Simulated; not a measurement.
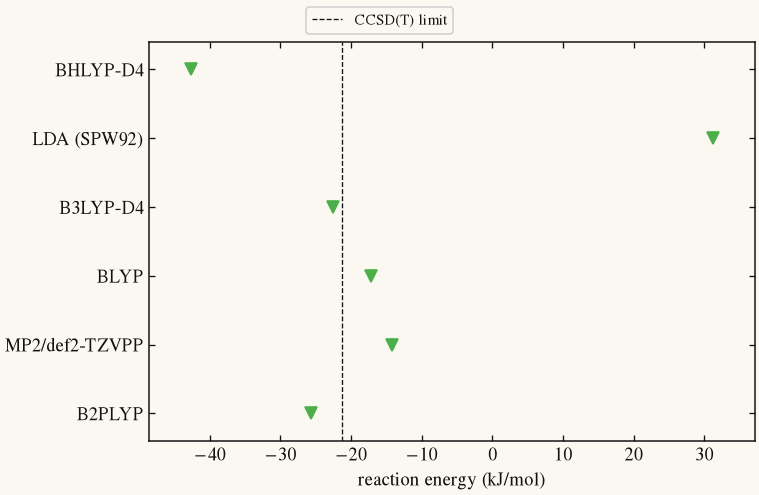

Electronic reaction energy of BSnSiH₆Cl (B[SiH](Cl)[SnH3]) + CH₄S (CS) → CH₆SSn (C[S][SnH3]) + BSiH₄Cl (B[SiH2]Cl) (SMILES in brackets) at several levels (functionals in def2-TZVPP unless a basis is named), isolated molecules at PBE0-D4 triple-zeta geometries, minima by their frequencies, no zero-point or thermal terms. The line is frozen-core CCSD(T) at the basis limit (MP2 extrapolated from triple and quadruple zeta, plus CCSD(T) less MP2 in a smaller set). B2PLYP holds a correlation term that converges slowly with the basis, so part of the distance to the limit is basis error. No dispersion term is added to BLYP and B2PLYP. The distance of MP2/def2-TZVPP to the limit includes basis error. Core potentials past Kr.

Which level comes closest to the line (CCSD(T) limit), and which misses most?

Answer. Closest B3LYP-D4 (−22.6 kJ/mol), against −21.3 kJ/mol; farthest LDA (SPW92) (31.2 kJ/mol).

What range do the values span, the line included?

Answer. From −42.6 kJ/mol (BHLYP-D4) to 31.2 kJ/mol (LDA (SPW92)).

Caveats: outer-core shells are correlated without core-valence functions, which makes the correlated values less sure; spin-orbit coupling is left out, and with Sn it can shift these values.
